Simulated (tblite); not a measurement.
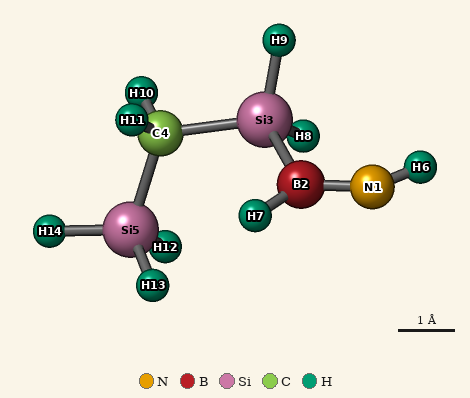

The structure (ball-and-stick view, seen at a tilt; atoms are numbered from 1 in the order of the input). Bond lengths as drawn: B–H 1.17 Å, B–N 1.30 Å, B–Si 2.03 Å, C–H 1.09 Å, C–Si 1.90 to 1.91 Å, H–N 1.00 Å and H–Si 1.46 to 1.48 Å.

# CH$_{9}$BNSi$_{2}$: frequency calculation

CH$_{9}$BNSi$_{2}$, multiplicity 2, SMILES [NH]B[SiH2]C[SiH3], computed with GFN2-xTB harmonic vibrations, gas phase (tblite 0.8.0).

It belongs to a series of runs on one base structure; here: H removed from N.

## Input
```
{"job": {"kind": "ir", "xc": "GFN2-xTB", "basis": "xTB"}, "charge": 0, "multiplicity": 2}
N      2.950937    -0.257671     0.953173
B      1.751238     0.246954     0.976169
Si     0.830202     0.554687    -0.812033
C     -0.973070     1.108985    -0.524965
Si    -2.110629    -0.175615     0.293006
H      3.652058    -0.587031     0.324034
H      1.147108     0.557722     1.930524
H      0.832542    -0.652499    -1.660488
H      1.529074     1.597410    -1.593335
H     -1.396388     1.391125    -1.489030
H     -0.973259     2.015140     0.081528
H     -2.181901    -1.370134    -0.552763
H     -1.601677    -0.540621     1.615921
H     -3.456913     0.391100     0.436093
```

The first line tells a small driver script what to run in tblite; the rest is the geometry in Å.

Machine: 1 CPU thread, shared host.

Run as:
```bash
OMP_NUM_THREADS=1 python <driver script> task.json out
```

## Output
```
mode    cm-1     km/mol
  1     -11.0      0.13
  2      67.4      0.87
  3      94.2      1.16
  4     130.7      0.37
  5     176.5      1.48
  6     233.2      0.62
  7     352.8     55.34
  8     484.5     71.97
  9     496.3     30.59
 10     499.0     29.08
 11     518.0      9.14
 12     542.1     14.70
 13     622.1     20.51
 14     652.1    289.57
 15     696.0    103.86
 16     730.3    259.38
 17     743.6     19.28
 18     783.3    326.15
 19     787.1    250.38
 20     797.0    377.14
 21     807.3    190.18
 22     812.8     40.32
 23     905.1     62.97
 24    1013.9      7.72
 25    1122.7     66.21
 26    1451.2      1.03
 27    1645.1     34.36
 28    2130.9    445.52
 29    2160.3    181.86
 30    2229.6    402.87
 31    2248.1    348.72
 32    2262.3    223.38
 33    2572.3     92.96
 34    2970.6     41.95
 35    2979.1     15.52
 36    3586.3      2.61
```

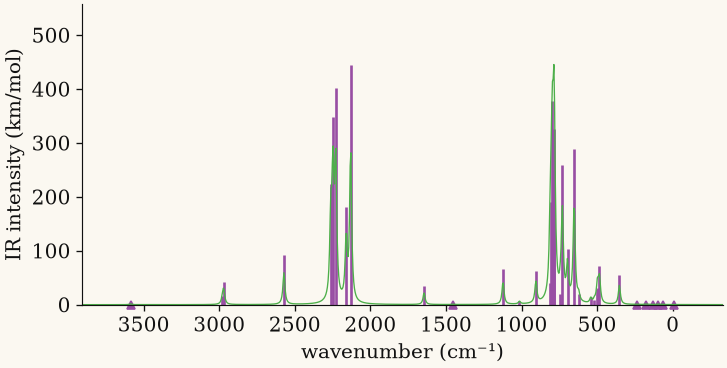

Harmonic infrared spectrum, unscaled: sticks (degenerate modes added up, dark ones marked on the axis) with a Lorentzian envelope of 16 cm⁻¹ full width, scaled to the tallest stick; imaginary modes are drawn at negative wavenumbers. 36 modes from 11i to 3586 cm⁻¹, 1 imaginary beyond 8i (11i cm⁻¹): not a clean minimum; so soft a mode can be a shallow saddle, an incomplete relaxation or noise of the force constants. The strongest line is at 2131 cm⁻¹ (446 km/mol).

## Summary

- outcome: converged
- total energy: −388.7201 eV
- zero-point energy: 57.6170 kcal/mol
- peak memory: 0.18 GiB

Time and hardware: the GFN2-xTB harmonic vibrations run behind this (14 atoms in its input) needed 0.44 s (wall time) on one thread of AMD EPYC 7B13. The machine was shared with other jobs.
